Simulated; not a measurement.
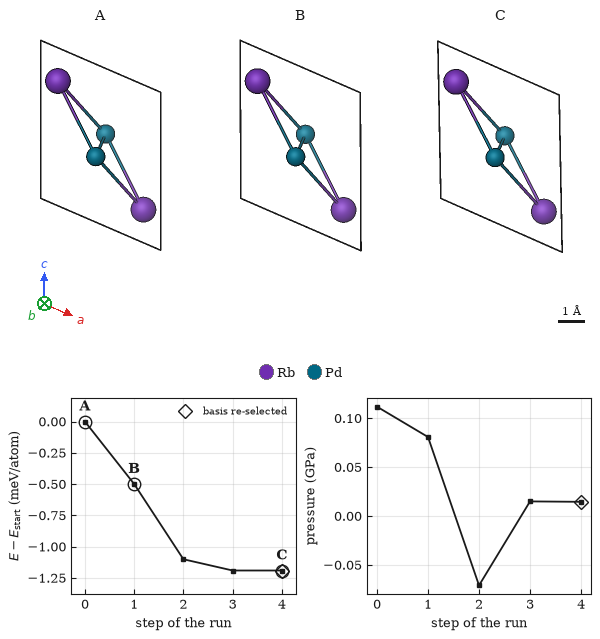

Frames of a relaxation of crystalline RbPd (a generated structure, set up in P2_1/m), marked on the history of the run. The picture is a ball-and-stick view of the cell of the calculation, seen along the b axis.

Computed with DFT PBE, scalar-relativistic, plane waves, PAW.

The input:
```yaml
crystal:
  lattice:
    - [5.1888385522, 0.0, 0.0]
    - [0.0, 4.7480253712, 0.0]
    - [-2.4947492748, 0.0, 5.7670788483]
  atoms:
    - { symbol: Rb, position: [0.1430065143, 0.25, 0.7899346667] }
    - { symbol: Rb, position: [0.8569934857, 0.75, 0.2100653333] }
    - { symbol: Pd, position: [0.4588966312, 0.25, 0.4147399067] }
    - { symbol: Pd, position: [0.5411033688, 0.75, 0.5852600933] }
basis:
  ecutwfc: 420
kpoints:
  mp_grid: { grid: [10, 10, 8] }
hamiltonian:
  xc: pbe
scf:
  occupations: { method: gaussian, width: 0.1 }
output:
  forces: true
  stress: true
  eigenvalues: true
relax:
  adjacent_minimum: "off"
  f_tol: 0.01
  max_steps: 80
  cell: { stress_tol: 0.05 }
```

Command:
```bash
dft run input.yaml --threads 1 --pin off --max-ram 2048MiB --backend cpu --events-out ev --progress --plain --runs-dir out
```

> Describe the path.

The largest moves relative to the cell, 0.013 Å, are those of Pd3 and Pd4. Pd3 goes along [−1 0 1]. By element the largest moves are Pd 0.013 Å, Rb 0.012 Å. The volume changes by +0.5 %, with a 5.189 → 5.280 Å (+1.8 %), b 4.748 → 4.773 Å (+0.5 %), c 6.284 → 6.254 Å (−0.5 %), β 113.4° → 115.0°. Among the contacts that change: Rb1–Pd3 3.604 → 3.542 Å, Rb1–Pd4 3.697 → 3.751 Å, Rb1–Pd3 (another image) 3.364 → 3.389 Å, Rb1–Pd4 (another image) 3.722 → 3.746 Å. The space group (tolerance 0.01 Å) goes from P2_1/m (No. 11) to Cmcm (No. 63). Over 3 accepted moves (4 points after the start) the energy falls by 1.2 meV per atom. The largest force component goes from 0.022 to 0.0055 eV/Å. Pressure: 0.11 GPa at the start and 0.01 GPa at the end. The SCF was repeated once at an unchanged geometry on a basis and grid sized afresh for the cell, which shifted the energy by less than 0.05 meV per atom at most. The run took 5.1 min on 1 thread of Arm Neoverse V1, on a shared host, peak memory 0.98 GiB. Energy changes below include the shifts from bases selected anew. From step 0 to 1: volume +0.3 %, energy −0.5 meV per atom. From step 1 to 4: volume +0.2 %, energy −0.7 meV per atom.
